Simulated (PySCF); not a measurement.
# LiCl (SMILES [Li][Cl]): levels of theory compared

We compute a comparison of 6 runs (M06-2X/STO-6G, SVWN5/STO-6G, CCSDTQ/STO-6G, QCISD(T)/STO-6G, CISD/STO-6G, FCI/STO-6G) of LiCl. Input form: a Python script.

The results are computed with PySCF 2.14.0.

15 further runs of the same task are left out: 3 that didn't finish, 12 set aside as unsound or not needed.

**1. The molecule**

LiCl has 2 atoms, charge 0, and is taken as a singlet. SMILES: `[Li][Cl]`. The Li1–Cl2 distance was set to 3.021 Å, away from the relaxed value.

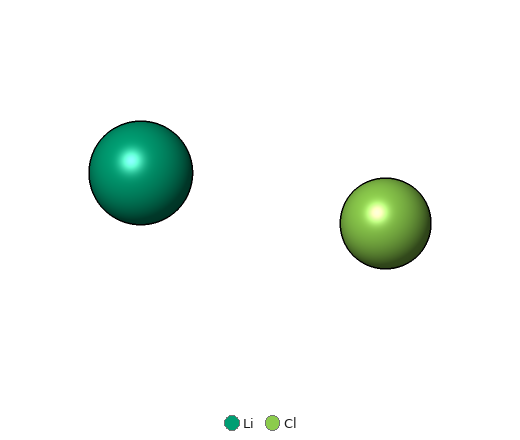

Viewed from a chosen angle; lithium teal, chlorine green.

**2. A single-point energy at M06-2X/STO-6G (run 1)**

File start.xyz:

```xyz
2
ClLi
Li     1.714125    -0.612222     0.861602
Cl    -0.857060     0.306110    -0.430800
```

File calc.py:

```python
from pyscf import gto, dft

system = gto.M(
    atom='start.xyz',
    max_memory=1860,
    basis='sto-6g',
    verbose=3,
)

ks = dft.RKS(system, xc='m06-2x')
ks.conv_tol = 1e-10
ks.grids.level = 5
ks.kernel()
if not ks.converged:
    ks = ks.newton().run(ks.mo_coeff, ks.mo_occ)

etot = ks.e_tot
print('E = %.10f Eh' % etot)
```

On the command line:

```bash
$ OMP_NUM_THREADS=1 python calc.py
```

Log:

```text
converged SCF energy = -466.056032813575
E = -466.0560328136 Eh
```

It took 2.1 s on 1 thread of Arm Neoverse V1, shared host; peak memory 0.16 GiB.

**3. The energy at SVWN5/STO-6G (run 2)**

File calc.py:

```python
from pyscf import gto, dft

mol = gto.Mole()
mol.atom = '''
Li     3.239227    -1.156932     1.628192
Cl    -1.619609     0.578464    -0.814094
'''
mol.unit = 'bohr'
mol.max_memory = 1860
mol.charge = 0
mol.basis = 'sto-6g'
mol.spin = 0
mol.verbose = 3
mol.build()

ks = dft.RKS(mol)
ks.xc = 'svwn'
ks.grids.level = 5
ks.conv_tol = 1e-10
ks.kernel()
if not ks.converged:
    ks = ks.newton().run(ks.mo_coeff, ks.mo_occ)

e_tot = ks.e_tot
print('E(%s) = %.9f' % ('SVWN5', e_tot))
```

On the command line:

```bash
$ OMP_NUM_THREADS=1 python calc.py
```

Log:

```text
converged SCF energy = -464.405368015934
E(SVWN5) = -464.405368016
```

Wall time 1.4 s (1 thread of Arm Neoverse V1, shared host); peak memory 0.13 GiB.

Runs 3 to 5 aren't shown in full; the table further down has their settings and results.

**4. The energy at FCI/STO-6G (run 6)**

File input.py:

```python
from pyscf import gto, scf, mcscf
from pyscf import fci

mol = gto.Mole()
mol.atom = '''
Li     3.239227    -1.156932     1.628192
Cl    -1.619609     0.578464    -0.814094
'''
mol.verbose = 3
mol.basis = 'sto-6g'
mol.unit = 'bohr'
mol.spin = 0
mol.max_memory = 1860
mol.build()

mf = scf.RHF(mol)
mf.conv_tol = 1e-10
mf.kernel()
if not mf.converged:
    mf = mf.newton().run(mf.mo_coeff, mf.mo_occ)

cas = mcscf.CASCI(mf, mf.mo_coeff.shape[-1] - 5, (mol.nelec[0] - 5, mol.nelec[1] - 5))  # full CI above the frozen core
cas.fcisolver = fci.direct_spin0.FCI(mol)  # even spin states alone
cas.kernel()
print('<S^2> = %.4f' % cas.fcisolver.spin_square(cas.ci, cas.ncas, cas.nelecas)[0])
e_tot = cas.e_tot
print('E(%s) = %.9f' % ('FCI', e_tot))
```

On the command line:

```bash
$ OMP_NUM_THREADS=1 python input.py
```

Log:

```text
converged SCF energy = -465.386649108373
CASCI E = -465.410534786802  E(CI) = -25.6521909775804  S^2 = 0.0000000
<S^2> = 0.0000
E(FCI) = -465.410534787
```

Wall time 1 s (1 thread of Arm Neoverse V1, shared host); peak memory 0.12 GiB.

**5. The series**

| run | level | integration grid | frozen core orbitals | energy (Eh) | dipole moment (D) of the reference | HOMO energy (eV) | LUMO energy (eV) | wall time |
| --- | --- | --- | --- | --- | --- | --- | --- | --- |
| 1 | M06-2X/STO-6G | 5 | – | -466.056033 | 8.84 | -5.05 | -1.17 | 2.1 s |
| 2 | SVWN5/STO-6G | 5 | – | -464.405368 | 7.52 | -2.82 | -1.96 | 1.4 s |
| 3 | CCSDTQ/STO-6G | – | 5 | -465.410535 | 9.64 | -6.72 | 0.55 | 6.3 s |
| 4 | QCISD(T)/STO-6G | – | 5 | -465.410962 | 9.64 | -6.72 | 0.55 | 0.85 s |
| 5 | CISD/STO-6G | – | 5 | -465.408451 | 9.64 | -6.72 | 0.55 | 0.89 s |
| 6 | FCI/STO-6G | – | 5 | -465.410535 | 9.64 | -6.72 | 0.55 | 1 s |

**6. Results**

| quantity | value |
| --- | --- |
| run 6: total energy | -465.41053 Eh |
| run 6: dipole moment (Hartree–Fock density) | 9.64 D |
| run 6: HOMO energy (Hartree–Fock orbitals) | -6.72 eV |
| run 6: LUMO energy (Hartree–Fock orbitals) | 0.55 eV |
| run 6: HOMO–LUMO gap (Hartree–Fock orbitals) | 7.27 eV |
| run 6: correlation energy (5 core orbitals frozen) | -23.9 mEh |

Against full CI in this basis: CCSDTQ -0.0 mEh; QCISD(T) -0.4 mEh; CISD +2.1 mEh. Totals of different functionals can't be ranked against each other. In run 4 the T1 diagnostic is large, so a single reference may not serve. In runs 1, 2, 3, 4, 5, 6 the basis is minimal, so the values are rough. All runs together took 13 s, the longest 6.3 s.
